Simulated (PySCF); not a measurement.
# CH₇B₂N: NMR shifts at several levels of theory, part 2 of 2

PySCF 2.14.0. Atoms count from 0. Earlier steps stand in the parts before.

**9. Nuclear shieldings: KT2/pcSseg-2**

What the job is given:

```
{"job": {"kind": "nmr", "xc": "KT2", "basis": "pcSseg-2", "pop": false}, "charge": 0, "multiplicity": 1}
B     -1.557648     0.234477    -0.317752
C     -0.578826    -0.629889     0.503104
B      0.750382    -0.436364    -0.355554
N      1.598566     0.645905    -0.133137
H     -1.781368     1.385906    -0.008799
H     -2.061161    -0.187229    -1.336533
H     -0.421680    -0.271285     1.531719
H     -0.822876    -1.702622     0.477579
H      1.038733    -1.202741    -1.247902
H      2.446531     0.794237    -0.663573
H      1.430659     1.350235     0.575016
```

Method: GIAO KT2/pcSseg-2 NMR shielding, non-relativistic, gas phase.

Standard output:

```text
coarse grid: 8664 points
cycle   1  E = -149.3372762605  dE =  7.976e-02  |g| = 5.740e-01  |ddm| = 1.984e+00
cycle   2  E = -149.2105401032  dE =  1.267e-01  |g| = 9.026e-01  |ddm| = 9.859e-01
cycle   3  E = -149.4226671745  dE = -2.121e-01  |g| = 9.879e-02  |ddm| = 6.531e-01
cycle   4  E = -149.4250512909  dE = -2.384e-03  |g| = 5.164e-02  |ddm| = 1.064e-01
cycle   5  E = -149.4257177724  dE = -6.665e-04  |g| = 1.325e-02  |ddm| = 3.559e-02
cycle   6  E = -149.4257617285  dE = -4.396e-05  |g| = 4.279e-03  |ddm| = 1.209e-02
cycle   7  E = -149.4257669226  dE = -5.194e-06  |g| = 7.588e-04  |ddm| = 3.660e-03
final grid: 82224 points
cycle   8  E = -149.4392748594  dE = -2.446e-04  |g| = 5.278e-03  |ddm| = 1.276e-01
cycle   9  E = -149.4392695302  dE =  5.329e-06  |g| = 6.708e-03  |ddm| = 8.739e-03
cycle  10  E = -149.4392814635  dE = -1.193e-05  |g| = 1.091e-03  |ddm| = 5.283e-03
cycle  11  E = -149.4392816825  dE = -2.190e-07  |g| = 5.587e-04  |ddm| = 9.997e-04
cycle  12  E = -149.4392817624  dE = -7.991e-08  |g| = 2.051e-04  |ddm| = 4.656e-04
cycle  13  E = -149.4392817723  dE = -9.869e-09  |g| = 4.611e-05  |ddm| = 1.357e-04
cycle  14  E = -149.4392817729  dE = -5.567e-10  |g| = 7.329e-06  |ddm| = 3.751e-05
converged SCF energy = -149.4392817729

GIAO shielding tensors (ppm)
atom      isotropic    diamagn.    paramagn.     s11        s22        s33       span
  0 B       21.256     192.893    -171.637    -52.934    -12.680    129.383    182.317
  1 C      135.386     246.196    -110.809     69.214    145.888    191.056    121.842
  2 B       62.789     193.706    -130.917     29.870     46.704    111.794     81.924
  3 N      132.919     316.337    -183.417     25.479    170.230    203.049    177.569
  4 H       24.038      29.977      -5.939     17.536     26.369     28.208     10.672
  5 H       23.971      29.161      -5.190     17.812     26.561     27.541      9.729
  6 H       28.472      31.344      -2.872     26.479     26.951     31.988      5.509
  7 H       28.001      29.313      -1.312     25.693     27.202     31.108      5.415
  8 H       26.289      29.564      -3.275     25.200     26.227     27.438      2.238
  9 H       26.758      30.194      -3.436     22.748     23.504     34.022     11.273
 10 H       26.930      32.359      -5.429     23.472     24.988     32.329      8.857
```

It took 32 s on 1 thread of Arm Neoverse V1, shared host; peak memory 0.73 GiB.

In short: δ C1 46.9, B0 77.0, B2 35.5, N3 127.2, H4 7.17, H8 4.89 ppm (means over like atoms).

**10. NMR shieldings: KT3/pcSseg-2**

Settings changed since step 9:

```diff
@@ -1,2 +1,2 @@
-{"job": {"kind": "nmr", "xc": "KT2", "basis": "pcSseg-2", "pop": false}, "charge": 0, "multiplicity": 1}
+{"job": {"kind": "nmr", "xc": "KT3", "basis": "pcSseg-2", "pop": false}, "charge": 0, "multiplicity": 1}
 B     -1.557648     0.234477    -0.317752
```

Level: GIAO KT3/pcSseg-2 NMR shielding, non-relativistic, gas phase.

Standard output:

```text
coarse grid: 8664 points
cycle   1  E = -149.1697554977  dE =  6.493e-02  |g| = 5.832e-01  |ddm| = 1.969e+00
cycle   2  E = -149.0334325611  dE =  1.363e-01  |g| = 9.229e-01  |ddm| = 1.108e+00
cycle   3  E = -149.2583127387  dE = -2.249e-01  |g| = 9.982e-02  |ddm| = 7.419e-01
cycle   4  E = -149.2606262451  dE = -2.314e-03  |g| = 5.386e-02  |ddm| = 1.074e-01
cycle   5  E = -149.2613495582  dE = -7.233e-04  |g| = 1.355e-02  |ddm| = 3.799e-02
cycle   6  E = -149.2613953361  dE = -4.578e-05  |g| = 4.241e-03  |ddm| = 1.230e-02
cycle   7  E = -149.2614004946  dE = -5.158e-06  |g| = 7.628e-04  |ddm| = 3.699e-03
final grid: 82224 points
cycle   8  E = -149.2727236480  dE = -2.264e-04  |g| = 3.145e-03  |ddm| = 1.010e-01
cycle   9  E = -149.2727223246  dE =  1.323e-06  |g| = 3.554e-03  |ddm| = 5.173e-03
cycle  10  E = -149.2727258078  dE = -3.483e-06  |g| = 9.206e-04  |ddm| = 3.225e-03
cycle  11  E = -149.2727259681  dE = -1.603e-07  |g| = 4.909e-04  |ddm| = 7.221e-04
cycle  12  E = -149.2727260227  dE = -5.465e-08  |g| = 1.327e-04  |ddm| = 3.198e-04
cycle  13  E = -149.2727260264  dE = -3.711e-09  |g| = 2.984e-05  |ddm| = 8.412e-05
cycle  14  E = -149.2727260267  dE = -2.775e-10  |g| = 4.834e-06  |ddm| = 2.855e-05
converged SCF energy = -149.2727260267

GIAO shielding tensors (ppm)
atom      isotropic    diamagn.    paramagn.     s11        s22        s33       span
  0 B       24.399     192.868    -168.469    -48.087     -6.572    127.855    175.941
  1 C      138.236     245.910    -107.674     77.015    147.965    189.730    112.715
  2 B       63.101     194.665    -131.565     30.086     48.141    111.075     80.989
  3 N      138.381     317.156    -178.775     36.450    176.475    202.216    165.766
  4 H       24.458      30.452      -5.995     18.173     26.685     28.515     10.342
  5 H       24.399      29.584      -5.185     18.453     26.876     27.868      9.415
  6 H       28.807      31.337      -2.530     26.726     27.431     32.264      5.538
  7 H       28.348      29.196      -0.848     25.943     27.558     31.542      5.599
  8 H       26.565      29.977      -3.411     25.537     26.476     27.683      2.146
  9 H       27.034      30.191      -3.157     22.960     23.841     34.301     11.341
 10 H       27.230      32.661      -5.432     23.653     25.382     32.655      9.002
```

It took 32 s on 1 thread of Arm Neoverse V1, shared host; peak memory 0.73 GiB.

Key values: δ C1 43.1, B0 74.2, B2 35.5, N3 120.3, H4 6.93, H8 4.79 ppm (means over like atoms).

**11. Nuclear shieldings: B97-D/pcSseg-2**

Settings changed since step 10:

```diff
@@ -1,2 +1,2 @@
-{"job": {"kind": "nmr", "xc": "KT3", "basis": "pcSseg-2", "pop": false}, "charge": 0, "multiplicity": 1}
+{"job": {"kind": "nmr", "xc": "B97-D", "basis": "pcSseg-2", "pop": false}, "charge": 0, "multiplicity": 1}
 B     -1.557648     0.234477    -0.317752
```

Level: GIAO B97-D/pcSseg-2 NMR shielding, non-relativistic, gas phase.

Standard output:

```text
coarse grid: 8664 points
cycle   1  E = -146.6556307331  dE =  4.821e-02  |g| = 5.957e-01  |ddm| = 2.062e+00
cycle   2  E = -146.5179246459  dE =  1.377e-01  |g| = 9.440e-01  |ddm| = 1.016e+00
cycle   3  E = -146.7437171757  dE = -2.258e-01  |g| = 1.071e-01  |ddm| = 6.916e-01
cycle   4  E = -146.7462596923  dE = -2.543e-03  |g| = 5.810e-02  |ddm| = 1.060e-01
cycle   5  E = -146.7470846512  dE = -8.250e-04  |g| = 1.418e-02  |ddm| = 3.769e-02
cycle   6  E = -146.7471337540  dE = -4.910e-05  |g| = 4.607e-03  |ddm| = 1.243e-02
cycle   7  E = -146.7471398296  dE = -6.076e-06  |g| = 8.467e-04  |ddm| = 3.896e-03
final grid: 82224 points
cycle   8  E = -146.7501292167  dE = -1.222e-04  |g| = 6.632e-03  |ddm| = 5.658e-02
cycle   9  E = -146.7501033710  dE =  2.585e-05  |g| = 1.247e-02  |ddm| = 1.017e-02
cycle  10  E = -146.7501391532  dE = -3.578e-05  |g| = 1.422e-03  |ddm| = 6.386e-03
cycle  11  E = -146.7501396019  dE = -4.487e-07  |g| = 4.343e-04  |ddm| = 1.112e-03
cycle  12  E = -146.7501396490  dE = -4.713e-08  |g| = 1.202e-04  |ddm| = 3.618e-04
cycle  13  E = -146.7501396532  dE = -4.115e-09  |g| = 4.136e-05  |ddm| = 1.330e-04
cycle  14  E = -146.7501396536  dE = -4.654e-10  |g| = 5.643e-06  |ddm| = 3.555e-05
converged SCF energy = -146.7501396536

GIAO shielding tensors (ppm)
atom      isotropic    diamagn.    paramagn.     s11        s22        s33       span
  0 B       20.970     192.976    -172.006    -53.224     -9.925    126.060    179.284
  1 C      135.083     246.852    -111.769     71.902    144.899    188.449    116.547
  2 B       59.324     194.533    -135.208     24.775     43.603    109.595     84.820
  3 N      136.098     317.944    -181.846     33.201    173.443    201.648    168.447
  4 H       24.415      30.520      -6.105     17.964     26.714     28.566     10.602
  5 H       24.359      29.770      -5.412     18.246     26.903     27.927      9.682
  6 H       28.874      31.470      -2.596     26.833     27.565     32.224      5.391
  7 H       28.412      29.442      -1.031     26.022     27.749     31.464      5.442
  8 H       26.535      30.277      -3.742     25.623     26.264     27.718      2.095
  9 H       27.142      30.352      -3.210     23.089     24.096     34.241     11.153
 10 H       27.312      32.637      -5.325     23.732     25.605     32.598      8.866
```

Wall time 33 s (1 thread of Arm Neoverse V1, shared host); peak memory 0.73 GiB.

In short: δ C1 43.9, B0 75.4, B2 37.0, N3 121.8, H4 7.01, H8 4.86 ppm (means over like atoms).

**12. Nuclear shieldings: B3LYP/pcSseg-2**

Settings changed since step 11:

```diff
@@ -1,2 +1,2 @@
-{"job": {"kind": "nmr", "xc": "B97-D", "basis": "pcSseg-2", "pop": false}, "charge": 0, "multiplicity": 1}
+{"job": {"kind": "nmr", "xc": "B3LYP", "basis": "pcSseg-2", "pop": false}, "charge": 0, "multiplicity": 1}
 B     -1.557648     0.234477    -0.317752
```

Level: GIAO B3LYP/pcSseg-2 NMR shielding, non-relativistic, gas phase.

Standard output:

```text
coarse grid: 8664 points
cycle   1  E = -146.7993775159  dE =  1.013e-01  |g| = 5.092e-01  |ddm| = 2.014e+00
cycle   2  E = -146.7602027854  dE =  3.917e-02  |g| = 6.524e-01  |ddm| = 7.350e-01
cycle   3  E = -146.8628215577  dE = -1.026e-01  |g| = 6.390e-02  |ddm| = 4.165e-01
cycle   4  E = -146.8635702071  dE = -7.486e-04  |g| = 3.539e-02  |ddm| = 5.649e-02
cycle   5  E = -146.8638617438  dE = -2.915e-04  |g| = 6.900e-03  |ddm| = 2.101e-02
cycle   6  E = -146.8638734364  dE = -1.169e-05  |g| = 1.700e-03  |ddm| = 5.779e-03
cycle   7  E = -146.8638742276  dE = -7.912e-07  |g| = 2.836e-04  |ddm| = 1.478e-03
final grid: 82224 points
cycle   8  E = -146.8743168491  dE = -6.181e-05  |g| = 6.277e-03  |ddm| = 3.363e-02
cycle   9  E = -146.8743087041  dE =  8.145e-06  |g| = 8.753e-03  |ddm| = 7.482e-03
cycle  10  E = -146.8743254931  dE = -1.679e-05  |g| = 7.235e-04  |ddm| = 4.375e-03
cycle  11  E = -146.8743255870  dE = -9.397e-08  |g| = 3.424e-04  |ddm| = 5.267e-04
cycle  12  E = -146.8743256142  dE = -2.712e-08  |g| = 3.635e-05  |ddm| = 1.874e-04
cycle  13  E = -146.8743256145  dE = -3.195e-10  |g| = 1.248e-05  |ddm| = 3.662e-05
converged SCF energy = -146.8743256145

GIAO shielding tensors (ppm)
atom      isotropic    diamagn.    paramagn.     s11        s22        s33       span
  0 B       13.653     190.737    -177.084    -65.808    -19.634    126.401    192.209
  1 C      134.112     244.821    -110.710     67.129    145.591    189.615    122.486
  2 B       55.003     191.720    -136.717     17.211     37.636    110.162     92.951
  3 N      134.692     317.009    -182.317     26.373    174.686    203.016    176.643
  4 H       24.272      30.186      -5.914     17.589     26.714     28.514     10.925
  5 H       24.226      29.531      -5.305     17.895     26.932     27.852      9.958
  6 H       28.920      31.350      -2.430     26.807     27.763     32.188      5.381
  7 H       28.459      29.506      -1.046     25.954     27.934     31.490      5.536
  8 H       26.473      30.191      -3.718     25.514     26.153     27.753      2.239
  9 H       27.173      30.454      -3.280     22.989     24.177     34.354     11.364
 10 H       27.327      32.510      -5.183     23.587     25.696     32.699      9.112
```

Wall time 28 s (1 thread of Arm Neoverse V1, shared host); peak memory 1 GiB.

In short: δ C1 45.1, B0 82.7, B2 41.4, N3 123.8, H4 7.14, H8 4.92 ppm (means over like atoms).

**13. Side by side: NMR shifts**

Shifts (ppm) of some atoms, chosen among heavy atoms and hydrogens apart, means over like atoms, with basis size and wall time:

```tsv
run	C1	H4	H9	H6	B0	B2	N3	functions	time
HF/pcSseg-2	34.2	6.77	3.79	2.10	77.7	44.4	99.0	242	13 s
LDA/pcSseg-2	56.1	7.76	4.50	3.35	90.2	40.1	143.9	242	29 s
PBE/pcSseg-2	49.7	7.40	4.34	3.06	82.4	38.0	132.8	242	31 s
BLYP/pcSseg-2	47.9	7.19	4.24	2.85	81.7	39.0	130.3	242	33 s
BP86/pcSseg-2	48.9	7.33	4.31	3.00	81.0	37.9	130.5	242	42 s
OPBE/pcSseg-2	45.8	7.28	4.31	3.04	76.8	36.0	124.3	242	39 s
KT2/pcSseg-2	46.9	7.17	4.33	2.94	77.0	35.5	127.2	242	32 s
KT3/pcSseg-2	43.1	6.93	4.22	2.78	74.2	35.5	120.3	242	32 s
B97-D/pcSseg-2	43.9	7.01	4.17	2.75	75.4	37.0	121.8	242	33 s
B3LYP/pcSseg-2	45.1	7.14	4.14	2.70	82.7	41.4	123.8	242	28 s
```

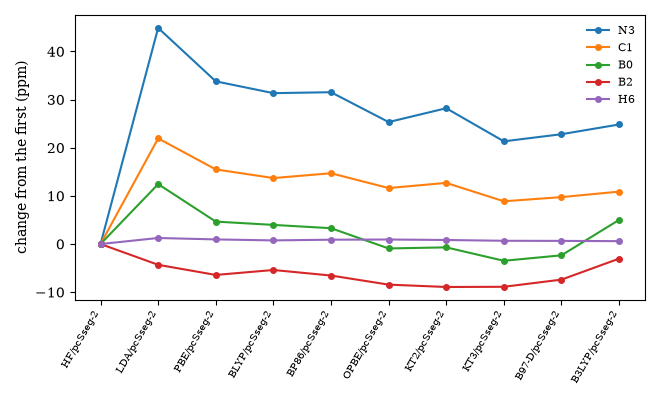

How five of the tabulated atoms move from run to run.

**14. What came out**

The summary covers parts 1 to 2.

```
                                                            quantity                       value
                                                         point group                          C1
                                rotational constants (main isotopes)       15.97, 4.88, 4.48 GHz
                                13C shifts against TMS (HF/pcSseg-2)                    34.2 ppm
1H shifts against TMS (HF/pcSseg-2, means over atoms taken as alike)  6.77, 4.79, 3.79, 2.10 ppm
                           11B shifts against BF3·OEt2 (HF/pcSseg-2)              77.7, 44.4 ppm
                                15N shifts against NH3 (HF/pcSseg-2)                    99.0 ppm
                                            range of the shift of N3           99.0 to 143.9 ppm
```

**Reading.** Single values in the summary come from the first sound run of each kind (HF/pcSseg-2), which need not be the best level. The start of the PBE0/def2-SVP relaxation was shaken at random by about 0.01 Å, so part of the energy gained, and of the first lengths quoted, undoes that. The optimisation took 8 steps and gained 0.184 eV; among the close pairs (by a distance rule), B2–H8 changed most, from 1.149 to 1.211 Å. At HF/pcSseg-2: Shielding is most anisotropic at B0 (span 173 ppm, paramagnetic term -154 ppm). Across the 10 runs the shift of N3 moves most, between 99.0 (HF/pcSseg-2) and 143.9 ppm (LDA/pcSseg-2).
